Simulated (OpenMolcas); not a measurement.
# GaHClO (SMILES [O][GaH][Cl]): a chain of runs

Wanted: a single-point energy (ROHF/ANO-RCC-MB), then a single-point energy (CASSCF(3,3)/ANO-RCC-VDZP), then an energy scan (CASPT2(3,3)/ANO-RCC-VDZP), then the energy along one coordinate (SC-NEVPT2(3,3)/ANO-RCC-VDZP), then an energy scan (MC-PDFT[tPBE](3,3)/ANO-RCC-VDZP) of GaHClO. 

Program for the calculation: OpenMolcas 26.06.

### Step 1. The structure to begin with

The species is GaHClO (4 atoms), meant as a doublet with charge 0. As SMILES, `[O][GaH][Cl]`. The shape is that of a PBE0-D4/def2-TZVP optimisation.

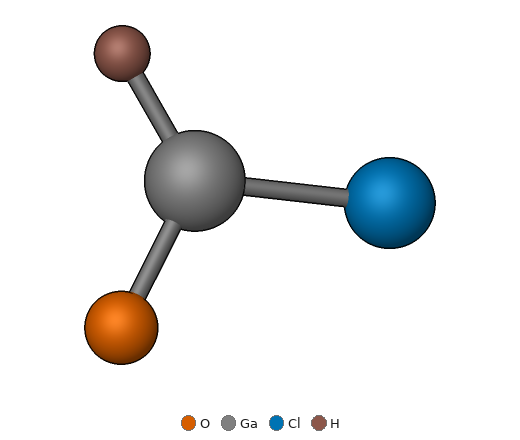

The structure, seen from a chosen angle (oxygen orange, gallium grey, chlorine blue, hydrogen brown).

### Step 2. The energy at ROHF/ANO-RCC-MB (DKH2) (run 1)

Contents of coord.xyz:

```xyz
4

O     -1.739800    -0.117700    -0.212200
Ga     0.030900     0.144300    -0.061200
Cl     1.050700    -1.557300     0.708800
H      0.713700     1.470500    -0.455700
```

Contents of step1.inp:

```
* ClGaHO Hartree-Fock

&GATEWAY
  Coord=coord.xyz
  Basis=ANO-RCC-MB
  Group=NoSym

&SEWARD

&SCF
  UHF
  Spin=2
  PrOrbitals=0

&RASSCF
  FileOrb=$Project.UnaOrb
  Spin=2
  Nactel=1 0 0
  Inactive=28
  Ras2=1
  OutOrbitals=Canonical
  OrbListing=Nothing
```

Run with:

```console
$ export MOLCAS_MEM=1860
$ pymolcas step1.inp > step1.log
```

Standard output, cut to the lines that bear on the results:

```text
--- Start Module: gateway ---
[...]
--- Stop Module: gateway /rc=_RC_ALL_IS_WELL_ ---
[...]
      Basis functions           33
[...]
--- Start Module: scf ---
[...]
       Convergence after  18 Iterations
[...]
::    Total SCF energy                              -2478.5023816264
[...]
      Total spin, S                                     0.5044983710
[...]
--- Stop Module: scf /rc=_RC_ALL_IS_WELL_ ---
--- Start Module: rasscf ---
[...]
      Number of active orbitals                  1
[...]
      Spin quantum number                      0.5
[...]
      Active orbitals                            1
[...]
      Number of CSFs                             1
[...]
      Number of root(s) required                 1
[...]
      Convergence after  7 iterations
[...]
      printout of CI-coefficients larger than  0.05 for root  1
      energy=   -2478.501219
      conf/sym  1     Coeff  Weight
             1  u   1.00000 1.00000
      Natural orbitals and occupation numbers for root  1
      sym 1:   1.000000
      ************************************************************************************************************************
      *                                                    Final results                                                     *
[...]
::    RASSCF root number  1 Total energy:  -2478.50121946
[...]
      Total electronic charge=   57.000000
      Total            charge=   -0.000000
[...]
      Dipole Moment (debye):
      Origin of the operator (angstrom)=    0.0973   -0.3715    0.1383
                   X=  6.3402E-01               Y=  2.2720E+00               Z= -7.4778E-01           Total=  2.4745E+00
      Quadrupole Moment (debye*angstrom):
[...]
--- Stop Module: rasscf /rc=_RC_ALL_IS_WELL_ ---
[...]
```

It took 5.7 s on 1 thread of Intel Xeon 6975P-C (Granite Rapids), shared host; peak memory 0.41 GiB.

### Step 3. The energy at CASSCF(3,3)/ANO-RCC-VDZP (DKH2) (run 2)

coord.xyz is that of step 2.

Contents of step2.input:

```
>>> EXPORT MOLCAS_PRINT=2

&GATEWAY
  Coord=coord.xyz
  Basis=ANO-RCC-MB
  Group=NoSym

&SEWARD

&RASSCF
  FileOrb=$CurrDir/step1.RasOrb
  Alter=2
  1 21 28
  1 30 32
  Spin=2
  Nactel=3 0 0
  Inactive=27
  Ras2=3
  OrbListing=Nothing
>>> COPY $Project.RunFile RUNFIL1
>>> COPY $Project.RasOrb INPORB

&GATEWAY
  Coord=coord.xyz
  Basis=ANO-RCC-VDZP
  Group=NoSym

&SEWARD
>>> COPY $Project.RunFile RUNFIL2

&EXPBAS

&RASSCF
  FileOrb=$Project.ExpOrb
  Spin=2
  Nactel=3 0 0
  Inactive=27
  Ras2=3
  OrbListing=Nothing
```

Run with:

```console
$ export MOLCAS_MEM=1860
$ pymolcas step2.input > step2.log
```

Standard output, cut to the lines that bear on the results:

```text
--- Start Module: gateway ---
[...]
      Basis functions           33
[...]
      Number of active orbitals                  3
[...]
      Spin quantum number                      0.5
[...]
      Active orbitals                            3
[...]
      Number of CSFs                             8
[...]
      Number of root(s) required                 1
[...]
      Convergence after 17 iterations
[...]
      printout of CI-coefficients larger than  0.05 for root  1
      energy=   -2478.515287
      conf/sym  111     Coeff  Weight
             1  2u0  -0.99209 0.98423
             4  udu   0.05161 0.00266
             8  0u2  -0.11051 0.01221
      Natural orbitals and occupation numbers for root  1
      sym 1:   1.972022   1.000000   0.027978
      ************************************************************************************************************************
      *                                                    Final results                                                     *
[...]
::    RASSCF root number  1 Total energy:  -2478.51528698
[...]
      Basis functions           64
[...]
--- Start Module: expbas ---
[...]
      Convergence after 17 iterations
[...]
::    RASSCF root number  1 Total energy:  -2478.63583770
[...]
```

Run time: 13 s. Hardware: 1 thread of Intel Xeon 6975P-C (Granite Rapids), shared host; peak memory 0.41 GiB.

(Part 1 of 4 ends here.)
